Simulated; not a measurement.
# I(V) of Li(100) / 4 layers SrO / Pb(100), part 3 of 3

How does Li(100) / 4 layers SrO / Pb(100) conduct as the bias rises, and where does the voltage fall?

unnamed code; plane-wave DFT, PBE+D3(BJ), PAW files; relaxation of a short slab with its lowest layers held; PAW set soft_1 (the session's first sound run).

So far. Step 2 (Relaxation of a short slab): One spacing between layers goes from 2.40 Å at the start to 1.83 Å. The largest force component on a free atom ends at 0.022 eV/Å, under the tolerance of 0.03, after 14 steps.

## Step 3: Current against voltage (continued)

Level of this step: plane-wave DFT, PBE, PAW files; density and current solved under bias between two reservoirs (Landauer), middle relaxed in a short slab, bulk layers laid on; PAW set soft_1.

The Hartree potential energy less that at 0 V, planar mean by z:

| z (Å) | 0.5 V (eV) | -0.5 V (eV) | 1 V (eV) | -1 V (eV) |
| --- | --- | --- | --- | --- |
| 0 | 0.00822 | -0.0103 | 0.0223 | -0.0163 |
| 5 | 0.238 | -0.239 | 0.477 | -0.478 |
| 10 | 0.252 | -0.252 | 0.504 | -0.505 |
| 15 | 0.252 | -0.254 | 0.504 | -0.509 |
| 20 | 0.252 | -0.252 | 0.504 | -0.504 |
| 25 | 0.251 | -0.251 | 0.501 | -0.503 |
| 30 | 0.219 | -0.218 | 0.439 | -0.435 |
| 35 | 0.0318 | -0.0320 | 0.0628 | -0.0650 |
| 40 | -0.175 | 0.174 | -0.351 | 0.347 |
| 45 | -0.247 | 0.246 | -0.495 | 0.491 |
| 50 | -0.248 | 0.248 | -0.497 | 0.495 |
| 55 | -0.241 | 0.247 | -0.483 | 0.493 |
| 60 | -0.248 | 0.247 | -0.498 | 0.494 |
| 65 | -0.248 | 0.249 | -0.497 | 0.497 |
| 70 | -0.0809 | 0.0787 | -0.156 | 0.162 |

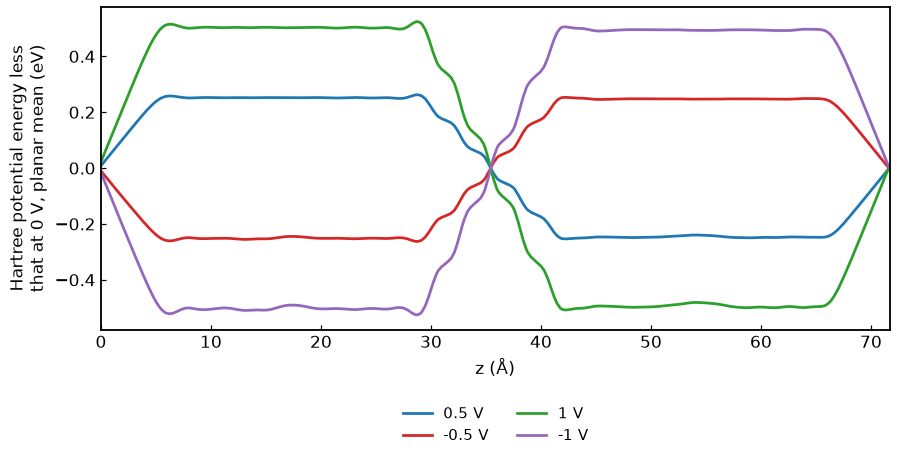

Hartree potential energy less that at 0 V, planar mean, plotted against z.

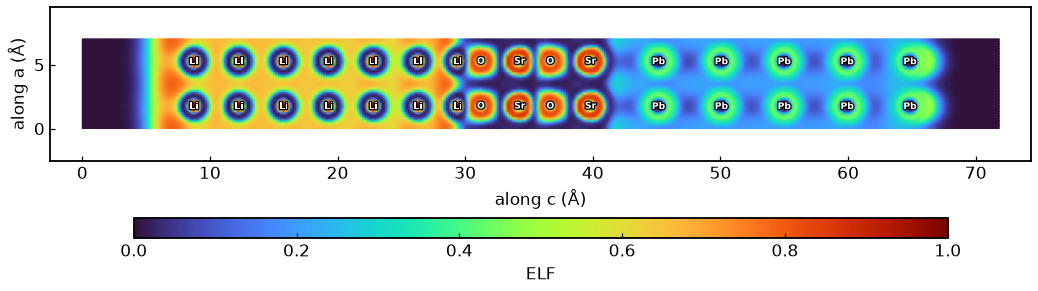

ELF in the ca plane at fractional y = 0.000, with atoms of Li and O and Sr and Pb within 0.2 Å of it. It is the smooth field of the valence electrons, not physical close to the nuclei. The map starts off the cell's origin, so that atoms lie inside it.

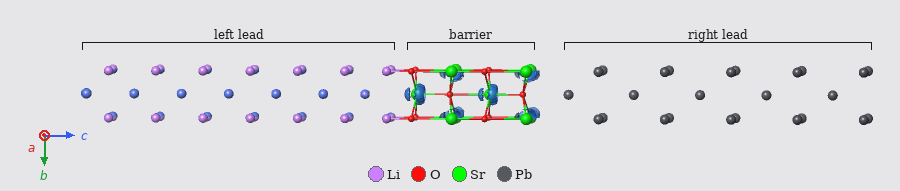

Surface of ELF = 0.85.

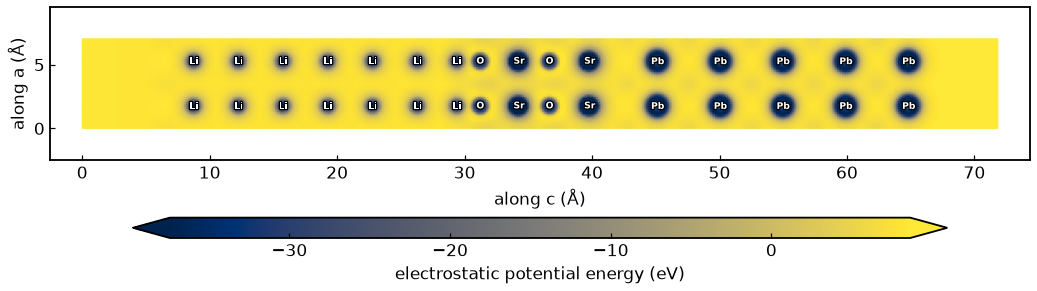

Electrostatic potential energy in the ca plane at fractional y = 0.000, with atoms of Li and O and Sr and Pb within 0.2 Å of it. With pseudopotentials it is smooth inside the atoms' cores, unlike the true potential. The map starts off the cell's origin, so that atoms lie inside it.

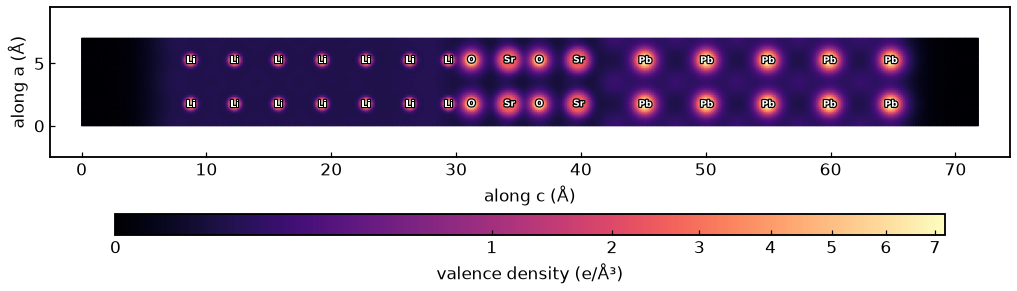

Valence density in the ca plane at fractional y = 0.000, with atoms of Li and O and Sr and Pb within 0.2 Å of it. It is the smooth field of the valence electrons, not physical close to the nuclei. The map starts off the cell's origin, so that atoms lie inside it. The colour scale is stretched toward low values.

The biased cycles converged, and the potential of a lead differs from one period to the next by at most 49 meV, within some hundredths of an eV as wanted.

By hand: at 1 V the transmission averages 6.8e-4 per spin between −V/2 and V/2, so I ≈ G0 T V = 7.748×10⁻⁵ S × 6.8e-4 × 1 V = 5.3e-8 A, against 5.4e-8 A from the program's sum.

## Step 4: Slope of the curve

This step: plane-wave DFT, PBE, PAW files; density and current solved under bias between two reservoirs (Landauer), differences of the sweep; PAW set soft_1.

The dI/dV by differences by bias:

| bias (V) | dI/dV by differences (G0 a cell) |
| --- | --- |
| -0.750 | 0.00101 |
| -0.250 | 8.0e-4 |
| 0.250 | 7.0e-4 |
| 0.750 | 6.9e-4 |

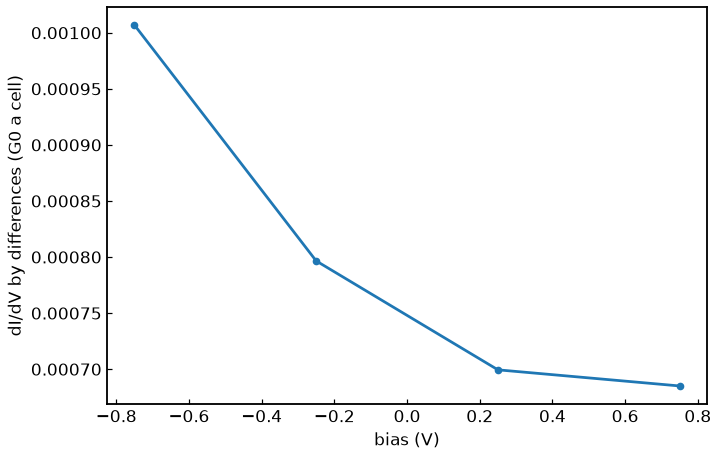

dI/dV by differences, plotted against bias.

Rectification, by row:

| \|V\| (V) | I(+V) / \|I(-V)\| |
| --- | --- |
| 0.5 | 0.8781 |
| 1 | 0.7677 |

## Step 5: What came out

```yaml
conductance_at_0_v: 4.6e11 S/m²
current_density_at_minus_1_v: -5.67e11 A/m²
current_density_at_minus_0p5_v: -2.50e11 A/m²
current_density_at_0p5_v: 2.20e11 A/m²
current_density_at_1_v: 4.35e11 A/m²
voltage_drop_at_1_v: 0.994 V
```

What this shows: The junction passes 4.4e11 A/m² at 1 V and has a conductance of 4.6e11 S/m² at 0 V. With 7.3e-4 G0 per surface cell the junction is in the tunnelling regime. 99.4 % of the bias falls between the cuts in the two leads at 1 V, the rest at the reservoirs. From 0.5 to 1 V in size, I/V changes by a factor of 0.99 on the positive branch (near linear) and 1.1 on the negative one (near linear). At ±1 V the current is 1.3 times larger when the upper lead has the higher Fermi level, and the half mesh gives the same sense (1.5). On every other k-point the current differs by up to 6.7 % (at -1 V), a sign, though no proof, that the mesh serves. A semilocal functional makes the barrier's gap too small, which is expected to leave the current too high. Spin-orbit coupling is left out, which matters for Pb. The SrO is strained by -3.8 % in plane.

Measured cost of this study's runs, whether or not they are used above (cutoff 420 eV), all on 4 threads of Arm Neoverse V1, shared host:

| run | level | formula | atoms | k-mesh | wall time |
| --- | --- | --- | --- | --- | --- |
| relaxation of atoms | PBE+D3(BJ) | SrLiPbO | 16 | 7×7×1 | 3.2 min |
| SCF and current under bias | PBE | Sr2Li7Pb5O2 | 32 | 6×6×1 | 33 min |

[Logs are printed without paths, hosts, clocks, repeated set-up lines and the standing remarks that a program may print on its own settings, such as how far it seeks lower states.]

[Hosts, paths, dates, database ids (printed as entryN), source tags and the programs' standing remarks are cut or masked in the printed files.]
